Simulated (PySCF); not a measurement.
# C9H6N2 (SMILES C=N/C(C#CC)=C\C#CC#N) at 4 levels

Aim: a comparison of 4 runs (HF/DZP-DKH, GHF/DZP-DKH, SCAN-D3(0)/def2-mTZVP, SCAN/def2-mTZVP) of C9H6N2. Input form: a Python script.

The results are computed with PySCF 2.14.0.

5 further runs of the same task are left out: 2 that didn't finish, 3 set aside as unsound or not needed.

## (1) Starting point

C9H6N2: 17 atoms, total charge 0, spin state singlet. SMILES: `C=N/C(C#CC)=C\C#CC#N`. The coordinates come from a GFN2-xTB relaxation. This is one conformer, not always the lowest.

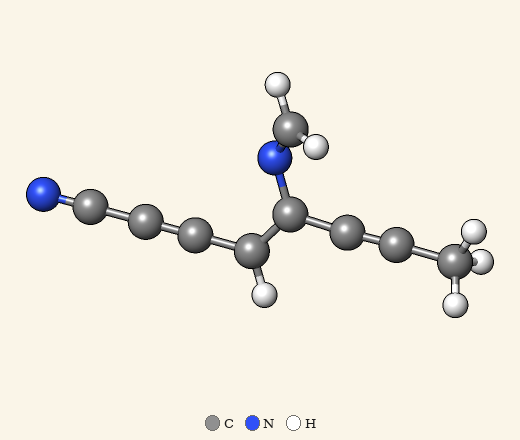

Viewed from a chosen angle; carbon grey, nitrogen blue, hydrogen white.

## (2) The energy at HF/DZP-DKH (run 1)

input.py reads:

```python
from pyscf import gto, scf

mol = gto.M(
    atom='''
C     -0.211250     2.273420     0.024980
N     -0.692840     1.200140    -0.412780
C     -0.197420    -0.054740    -0.125940
C      1.203040    -0.250100    -0.068260
C      2.404100    -0.333120    -0.026310
C      3.836450    -0.485890     0.034240
C     -1.053480    -1.102840     0.025660
C     -2.432330    -0.957820    -0.011580
C     -3.642860    -0.841340    -0.046590
C     -4.990760    -0.712250    -0.081840
N     -6.137260    -0.602780    -0.106220
H      0.609130     2.340560     0.745040
H     -0.651570     3.199640    -0.314460
H      4.310940     0.482510     0.191120
H      4.201310    -0.910700    -0.901010
H      4.107090    -1.152810     0.852760
H     -0.662290    -2.091860     0.221170
''',
    basis='dzp-dkh',
    verbose=3,
    max_memory=9920,
    spin=0,
)

mf = scf.RHF(mol)
mf.kernel()

e_final = mf.e_tot
print('E = %.10f Eh' % e_final)
```

Launch:

```sh
$ OMP_NUM_THREADS=8 python input.py
```

What it wrote:

```text
converged SCF energy = -453.080177448666
E = -453.0801774487 Eh
```

Wall time 4.2 s (8 threads of Intel Xeon Platinum 8488C (Sapphire Rapids), shared host); peak memory 1.5 GiB.

## (3) The energy at GHF/DZP-DKH (X2C-SO, Cartesian functions) (run 2)

input.py reads:

```python
from pyscf import gto, scf

molecule = gto.Mole()
molecule.atom = '''
C       -0.211250       2.273420       0.024980
N       -0.692840       1.200140      -0.412780
C       -0.197420      -0.054740      -0.125940
C        1.203040      -0.250100      -0.068260
C        2.404100      -0.333120      -0.026310
C        3.836450      -0.485890       0.034240
C       -1.053480      -1.102840       0.025660
C       -2.432330      -0.957820      -0.011580
C       -3.642860      -0.841340      -0.046590
C       -4.990760      -0.712250      -0.081840
N       -6.137260      -0.602780      -0.106220
H        0.609130       2.340560       0.745040
H       -0.651570       3.199640      -0.314460
H        4.310940       0.482510       0.191120
H        4.201310      -0.910700      -0.901010
H        4.107090      -1.152810       0.852760
H       -0.662290      -2.091860       0.221170
'''
molecule.max_memory = 9920
molecule.verbose = 3
molecule.cart = True
molecule.basis = 'dzp-dkh'
molecule.build()

myscf = scf.GHF(molecule).x2c1e()
myscf.diis_start_cycle = 3
myscf.damp = 0.6
myscf.diis_space = 16
myscf.kernel()

e_tot = myscf.e_tot
print('E = %.10f Eh' % e_tot)
```

Launch:

```sh
$ OMP_NUM_THREADS=8 python input.py
```

What it wrote:

```text
converged SCF energy = -453.280787587548  <S^2> = 5.8660654e-05  2S+1 = 1.0001173
E = -453.2807875875 Eh
```

Run time: 46 s. Hardware: 8 threads of Intel Xeon Platinum 8488C (Sapphire Rapids), shared host; peak memory 2.1 GiB.

Run 3 isn't shown in full; the table further down has it.

## (4) Localised orbitals at SCAN/def2-mTZVP (density fitting with cc-pvdz-jkfit) (run 4)

calc.py reads:

```python
import numpy
from pyscf import gto, dft, lo

mol = gto.Mole()
mol.atom = [
    ('C', (-0.211250, 2.273420, 0.024980)),
    ('N', (-0.692840, 1.200140, -0.412780)),
    ('C', (-0.197420, -0.054740, -0.125940)),
    ('C', (1.203040, -0.250100, -0.068260)),
    ('C', (2.404100, -0.333120, -0.026310)),
    ('C', (3.836450, -0.485890, 0.034240)),
    ('C', (-1.053480, -1.102840, 0.025660)),
    ('C', (-2.432330, -0.957820, -0.011580)),
    ('C', (-3.642860, -0.841340, -0.046590)),
    ('C', (-4.990760, -0.712250, -0.081840)),
    ('N', (-6.137260, -0.602780, -0.106220)),
    ('H', (0.609130, 2.340560, 0.745040)),
    ('H', (-0.651570, 3.199640, -0.314460)),
    ('H', (4.310940, 0.482510, 0.191120)),
    ('H', (4.201310, -0.910700, -0.901010)),
    ('H', (4.107090, -1.152810, 0.852760)),
    ('H', (-0.662290, -2.091860, 0.221170)),
]
mol.verbose = 4
mol.basis = 'def2-mtzvp'
mol.max_memory = 9920
mol.build()

mf = dft.RKS(mol, xc='scan')
mf = mf.density_fit(auxbasis='cc-pvdz-jkfit')
mf.kernel()

etot = mf.e_tot
print('Final energy', etot)
occ = mf.mo_coeff[:, 0:mol.nelec[0]]
loc = lo.PM(mol, occ).kernel()
r1 = numpy.einsum('xij,ip,jp->px', mol.intor('int1e_r'), loc, loc)
spread = numpy.einsum('ij,ip,jp->p', mol.intor('int1e_r2'), loc, loc) - (r1 ** 2).sum(1)
centres = r1 * 0.529177
print('orbital  centre (A)  spread (bohr^2)')
for i, (c, s) in enumerate(zip(centres, spread), 1):
    print('%3d %9.4f %9.4f %9.4f %9.4f' % (i, *c, s))
```

Launch:

```sh
$ OMP_NUM_THREADS=8 python calc.py
```

What it wrote:

```text
PySCF version 2.14.0

[... 91 lines left out ...]
converged SCF energy = -455.815769402285
Final energy -455.8157694022845
[... 1 line left out ...]
******** <class 'pyscf.lo.pipek.PipekMezey'> ********
conv_tol = 1e-06
conv_tol_grad = None
max_cycle = 100
max_stepsize = 0.05
max_iters = 20
kf_interval = 5
kf_trust_region = 5
ah_start_tol = 1000000000.0
ah_start_cycle = 1
ah_level_shift = 0
ah_conv_tol = 1e-12
ah_lindep = 1e-14
ah_max_cycle = 40
ah_trust_region = 3
init_guess = atomic
algorithm = ciah
pop_method = meta_lowdin
exponent = 2
Set conv_tol_grad to 0.000316228
Init f(x)= 21.566472497961  |g|= 1.6789
macro= 1  f(x)= 23.596296033574  delta_f= 2.02982  |g|= 1.07934  4 KF 20 Hx
macro= 2  f(x)= 24.088910512681  delta_f= 0.492614  |g|= 0.797588  3 KF 20 Hx
macro= 3  f(x)= 24.352022566155  delta_f= 0.263112  |g|= 0.0931494  5 KF 23 Hx
macro= 4  f(x)= 24.356767967036  delta_f= 0.0047454  |g|= 0.0014626  3 KF 10 Hx
macro= 5  f(x)= 24.356768037003  delta_f= 6.9967e-08  |g|= 0.000266558  1 KF 3 Hx
macro X = 5  f(x)= 24.356768037003  |g|= 0.000266558  10 intor 16 KF 76 Hx
orbital  centre (A)  spread (bohr^2)
  1   -0.6927    1.2001   -0.4127    0.0720
  2   -6.1378   -0.6027   -0.1062    0.0737
  3   -0.1974   -0.0547   -0.1260    0.0992
[... 33 lines of this table left out ...]
 37   -0.8152   -1.7417    0.1525    2.6060
```

It took 31 s on 8 threads of Intel Xeon Platinum 8488C (Sapphire Rapids), shared host; peak memory 0.91 GiB.

## (5) Overview of the runs

```tsv
run	level	Cartesian functions	damping	energy (Eh)	dipole moment (D)	HOMO energy (eV)	LUMO energy (eV)	wall time
1	HF/DZP-DKH	no	–	-453.080177	8.78	-8.65	0.88	4.2 s
2	GHF/DZP-DKH (X2C-SO, Cartesian functions)	yes	0.6	-453.280788	8.78	-8.64	0.88	46 s
3	SCAN-D3(0)/def2-mTZVP (density fitting with cc-pvdz-jkfit)	no	–	-455.817219	8.76	-5.93	-3.29	30 s
4	SCAN/def2-mTZVP (density fitting with cc-pvdz-jkfit)	no	–	-455.815769	8.76	-5.93	-3.29	31 s
```

## (6) What came out

```
            quantity          value
 run 4: total energy  -455.81577 Eh
run 4: dipole moment         8.76 D
  run 4: HOMO energy       -5.93 eV
  run 4: LUMO energy       -3.29 eV
run 4: HOMO–LUMO gap        2.64 eV
```

**Reading.** The dipole moment (its size) runs from 8.76 D (SCAN-D3(0)/def2-mTZVP) to 8.78 D (HF/DZP-DKH). The two ends differ in method and basis. The HOMO–LUMO gap runs from 2.64 eV (SCAN/def2-mTZVP) to 9.53 eV (HF/DZP-DKH). In run 1 relativity is left out where basis or elements ask for it. All runs together took 1.9 min, the longest 46 s.
